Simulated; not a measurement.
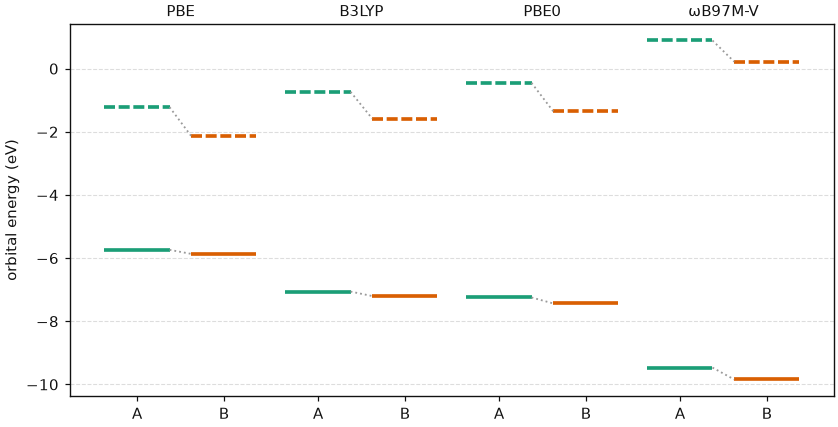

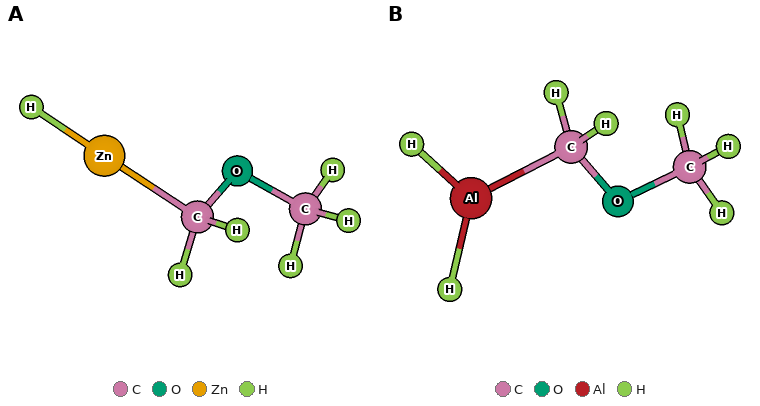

One change: A, C₂H₆OZn (SMILES CO[CH2][ZnH]), becomes B, C₂H₇AlO (SMILES CO[CH2][AlH2]). ZnH on C is replaced by AlH₂. HOMO (solid) and LUMO (dashed) computed in def2-TZVPP at PBE0-D4/def2-TZVP geometries, both minima by their frequencies, gas phase. Empty levels above zero depend strongly on the basis.

Q: What does the change do to HOMO and LUMO?

A: PBE: the HOMO falls by 0.13 eV, the LUMO falls by 0.92 eV, and the separation goes from 4.52 to 3.73 eV. B3LYP: the HOMO falls by 0.14 eV, the LUMO falls by 0.85 eV, and the separation goes from 6.33 to 5.62 eV. PBE0: the HOMO falls by 0.19 eV, the LUMO falls by 0.90 eV, and the separation goes from 6.80 to 6.09 eV. ωB97M-V: the HOMO falls by 0.38 eV, the LUMO falls by 0.67 eV, and the separation goes from 10.36 to 10.06 eV.

Q: Do the functionals agree on the effect?

A: They agree on the direction for both levels; the HOMO shift lies between −0.38 and −0.13 eV and the LUMO shift between −0.92 and −0.67 eV, while the separations themselves differ by up to 6.3 eV between functionals.

Caveats: one conformer of each flexible molecule.
